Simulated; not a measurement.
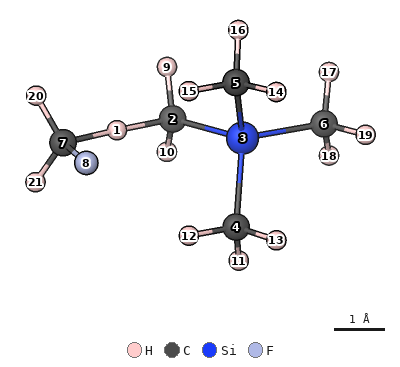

Starting structure of C₅H₁₄FSi (multiplicity 2). Style: ball-and-stick. Shown at a tilt.

The reaction that was planned forms H1–C7 and breaks H1–C2 (atoms numbered from 1 in input order).

All numbers below come from UKS PBE0-D4/def2-TZVP.

The input:
```yaml
crystal:
  periodic: [false, false, false]
  atoms:
    - {symbol: H, position_ang: [-0.911241, 1.470425, 0.768247]}
    - {symbol: C, position_ang: [-1.412217, 0.271806, 0.424586]}
    - {symbol: Si, position_ang: [0.028615, -0.705726, -0.275839]}
    - {symbol: C, position_ang: [1.354607, -0.866831, 1.050103]}
    - {symbol: C, position_ang: [0.719465, 0.215573, -1.764649]}
    - {symbol: C, position_ang: [-0.555226, -2.421001, -0.803733]}
    - {symbol: C, position_ang: [-0.328675, 2.656340, 1.088682]}
    - {symbol: F, position_ang: [0.978651, 2.536082, 0.760209]}
    - {symbol: H, position_ang: [-2.212926, 0.540355, -0.281299]}
    - {symbol: H, position_ang: [-1.837951, -0.091143, 1.372474]}
    - {symbol: H, position_ang: [0.969765, -1.385283, 1.942930]}
    - {symbol: H, position_ang: [1.708372, 0.130068, 1.355376]}
    - {symbol: H, position_ang: [2.221017, -1.436682, 0.678063]}
    - {symbol: H, position_ang: [1.567425, -0.328749, -2.210157]}
    - {symbol: H, position_ang: [1.076083, 1.212208, -1.461733]}
    - {symbol: H, position_ang: [-0.045001, 0.345367, -2.547487]}
    - {symbol: H, position_ang: [-1.337019, -2.355689, -1.577024]}
    - {symbol: H, position_ang: [-0.970670, -2.980656, 0.049263]}
    - {symbol: H, position_ang: [0.280746, -3.008341, -1.217771]}
    - {symbol: H, position_ang: [-0.830677, 3.420272, 0.476551]}
    - {symbol: H, position_ang: [-0.463245, 2.781708, 2.173409]}
basis:
  gaussian: {orbitals: def2-TZVP}
magnetization: {spin_polarized: true, initial_magnetization: 1}
hamiltonian: {xc: pbe0, dispersion: d4}
saddle:
  f_tol: 0.01
  max_steps: 50
  order_check: false
  mode_guess:
    - [0.3181, 0.7191, 0.1894]
    - [-0.1395, -0.3816, -0.1138]
    - [0.0390, -0.0233, -0.0171]
    - [0.0010, 0.0012, 0.0047]
    - [-0.0008, 0.0041, -0.0022]
    - [0.0062, -0.0132, -0.0066]
    - [-0.1675, -0.3342, -0.0912]
    - [-0.0077, -0.0096, -0.0019]
    - [-0.0330, 0.0450, -0.0160]
    - [-0.0176, 0.0191, 0.0577]
    - [-0.0010, -0.0013, 0.0009]
    - [-0.0021, 0.0034, -0.0021]
    - [-0.0006, 0.0005, 0.0010]
    - [-0.0010, 0.0006, 0.0007]
    - [-0.0004, 0.0010, 0.0045]
    - [-0.0010, -0.0006, -0.0009]
    - [0.0022, 0.0009, -0.0004]
    - [0.0022, 0.0011, -0.0001]
    - [0.0046, -0.0102, -0.0051]
    - [0.0122, -0.0323, 0.0621]
    - [-0.0134, 0.0104, -0.0637]
```

### What does the optimiser find from here?

The largest move after the best rigid fit is that of F8, 0.14 Å. Largest moves by element: F 0.14 Å, H 0.07 Å, C 0.06 Å, Si 0.01 Å. Some distances before and after: C2–Si3 1.877 → 1.866 Å, C2–H10 1.101 → 1.092 Å, Si3–C6 1.887 → 1.879 Å, H1–C2 1.344 → 1.337 Å. Bond angles that change, for instance: C2–H1–C7 176.4° → 180.0°. The search converged after 13 steps with a largest force component of 0.0007 eV/Å and a curvature of −16.53 eV/Å² along the mode that it followed. The run took about 80 s of wall time on a shared GPU.

The structure at the end:

```xyz
21

H    -0.8801    1.4745    0.7630
C    -1.3759    0.2806    0.4202
Si    0.0421   -0.7097   -0.2804
C     1.3658   -0.8921    1.0330
C     0.7331    0.1873   -1.7732
C    -0.5632   -2.4112   -0.7986
C    -0.3758    2.6907    1.1120
F     0.9494    2.6619    0.8127
H    -2.1711    0.5521   -0.2769
H    -1.7983   -0.0737    1.3625
H     0.9745   -1.3948    1.9219
H     1.7492    0.0851    1.3367
H     2.2077   -1.4828    0.6614
H     1.5567   -0.3750   -2.2217
H     1.1128    1.1730   -1.4930
H    -0.0326    0.3242   -2.5419
H    -1.3418   -2.3385   -1.5624
H    -0.9782   -2.9593    0.0513
H     0.2574   -3.0050   -1.2119
H    -0.8992    3.4245    0.4993
H    -0.5322    2.7885    2.1861
```

After the run, drawn alike:

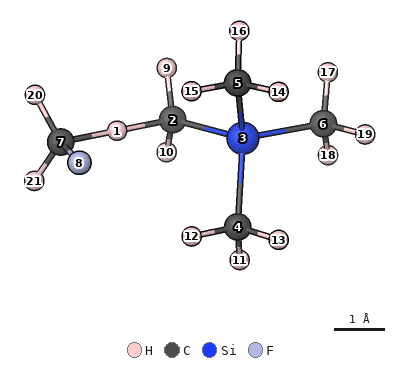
